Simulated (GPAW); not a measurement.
## Convergence calculation, with input and output: CH2

The run: convergence calculation of CH2, multiplicity 3, SMILES [CH2]. Method and program: OLYP/real-space grid, UKS, scalar-relativistic datasets (GPAW 26.7.0).

The geometry comes from this level: GFN2-xTB.

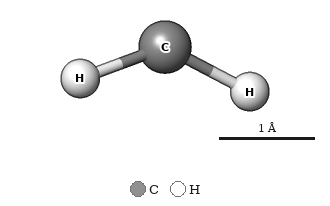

Figure 1. The input geometry (ball-and-stick view, seen at a tilt). Bond lengths as drawn: C–H 1.06 Å.

### Key numbers

| quantity | value |
| --- | --- |
| outcome | converged |
| hardware | 1 thread of Arm Neoverse V1, 24 GiB of memory available, shared host |
| wall time | 38 s |
| peak memory | 0.64 GiB |

### Remarks

Further notes kept with the run: datasets made with stock radii, not tested.

### Input file (ch2_conv.py)
```python
import numpy as np
from ase.io.zmatrix import parse_zmatrix
from ase.units import Debye
from gpaw import GPAW, setup_paths
from gpaw.atom.configurations import parameters
from gpaw.atom.generator import Generator

zmat = """
C
H 1 r2
H 1 r3 2 a3
"""
values = dict(r2=1.061836, r3=1.061778, a3=135.08464)
system = parse_zmatrix(zmat, defs=values)
system.set_initial_magnetic_moments([2.0, 0.0, 0.0])
system.center(vacuum=4.0)

for symbol in ['C', 'H']:
    Generator(symbol, xcname='GGA_X_OPTX+GGA_C_LYP', scalarrel=True, nofiles=True, txt=None).run(**parameters[symbol])
setup_paths.insert(0, '.')

energies, dipoles, levels = [], [], []
for h in [0.3, 0.25, 0.2, 0.18, 0.16]:
    gpaw_calc = GPAW(mode='fd',
                     h=h,
                     xc='GGA_X_OPTX+GGA_C_LYP',
                     occupations={'name': 'fermi-dirac', 'width': 0.0, 'fixmagmom': True},
                     maxiter=120,
                     poissonsolver={'name': 'MomentCorrectionPoissonSolver', 'poissonsolver': 'fast', 'moment_corrections': 4},
                     symmetry='off',
                     txt=None)
    system.calc = gpaw_calc
    energies.append(system.get_potential_energy())
    dipoles.append(np.linalg.norm(system.get_dipole_moment()) / Debye)
    levels.append(gpaw_calc.get_homo_lumo())
    print(f'h = {h}: E = {energies[-1]:.4f} eV, dipole = {dipoles[-1]:.3f} D, HOMO = {levels[-1][0]:.3f} eV, {gpaw_calc.get_number_of_iterations()} iterations')
    settled = len(levels) > 1 and abs(levels[-1][0] - levels[-2][0]) < 0.05
    if settled:
        print(f'HOMO settled to 0.05 eV at h = {h}')
        break
else:
    print('Not settled within the values tried')
```

Launch command:
```bash
python3 ch2_conv.py
```

### What the program printed
```
h = 0.3: E = -10.3217 eV, dipole = 0.544 D, HOMO = -5.787 eV, 15 iterations
h = 0.25: E = -11.4925 eV, dipole = 0.557 D, HOMO = -5.596 eV, 14 iterations
h = 0.2: E = -11.6179 eV, dipole = 0.558 D, HOMO = -5.529 eV, 14 iterations
h = 0.18: E = -11.6430 eV, dipole = 0.558 D, HOMO = -5.530 eV, 15 iterations
HOMO settled to 0.05 eV at h = 0.18
```
